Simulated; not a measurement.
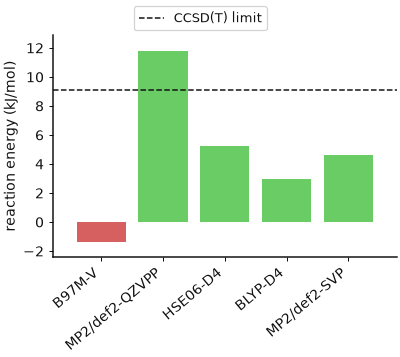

Electronic reaction energy of CH₄BBrO (COBBr) + HF (F) → BHBrF (FBBr) + CH₄O (CO) (SMILES in brackets) at several levels (functionals in def2-TZVPP unless a basis is named), isolated molecules at PBE0-D4 triple-zeta geometries, minima by their frequencies, no zero-point or thermal terms. The line is frozen-core CCSD(T) at the basis limit (MP2 extrapolated from triple and quadruple zeta, plus CCSD(T) less MP2 in a smaller set). The distance of MP2/def2-QZVPP and MP2/def2-SVP to the limit includes basis error.

Which level comes closest to the line (CCSD(T) limit), and which misses most?

Closest MP2/def2-QZVPP (11.8 kJ/mol), against 9.1 kJ/mol; farthest B97M-V (−1.4 kJ/mol).

Give the values.

```
         level  kJ/mol  less CCSD(T) limit
        B97M-V    −1.4               −10.4
MP2/def2-QZVPP    11.8                 2.8
      HSE06-D4     5.2                −3.8
       BLYP-D4     2.9                −6.1
  MP2/def2-SVP     4.6                −4.4
 CCSD(T) limit     9.1                 0.0
```

Note: no scalar relativity up to krypton; outer-core shells are correlated without core-valence functions, which makes the correlated values less sure; one conformer of each flexible molecule.
